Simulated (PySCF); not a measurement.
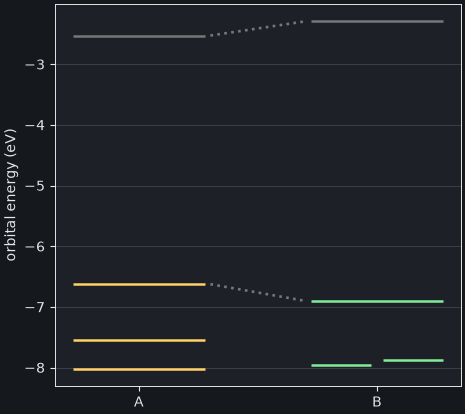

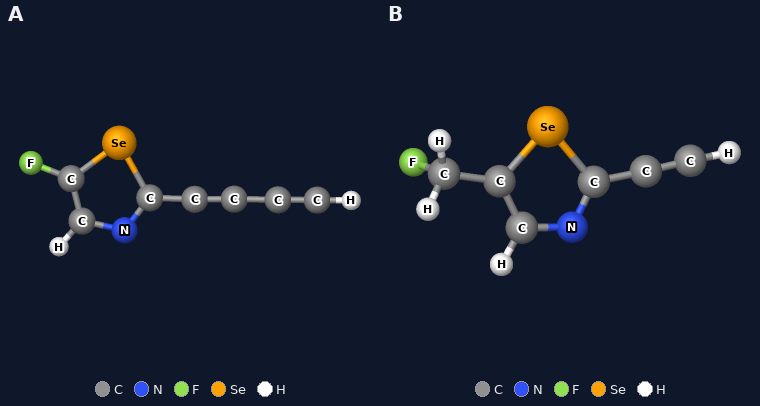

Related molecules: A is C₇H₂FNSe, SMILES C#CC#Cc1ncc(F)[se]1; B is C₆H₄FNSe, SMILES C#Cc1ncc(CF)[se]1. Frontier orbital energies, B3LYP/def2-SVPD with PySCF 2.14.0, at a GFN2-xTB geometry (no frequency check); drawn are at most three filled levels and, in grey, the LUMO with any level within 0.03 eV of it; dotted lines join the HOMOs and the LUMOs.

### What does the change do to the frontier levels?

From A to B the HOMO falls by 0.28 eV and the LUMO rises by 0.23 eV, so the separation goes from 4.10 to 4.61 eV.

Limits of at least one run: one conformer of a flexible molecule; spin-orbit coupling is left out, and with Se it can shift these levels and split any degenerate set; the tight-binding geometry is rougher than a DFT one and adds to the error.

Of two timed runs behind this (TDDFT B3LYP/def2-SVPD; inputs of 12 to 13 atoms), the shorter took 56 s of wall time and the longer 60 s, on one thread of Arm Neoverse V2. The hosts were shared with other jobs.
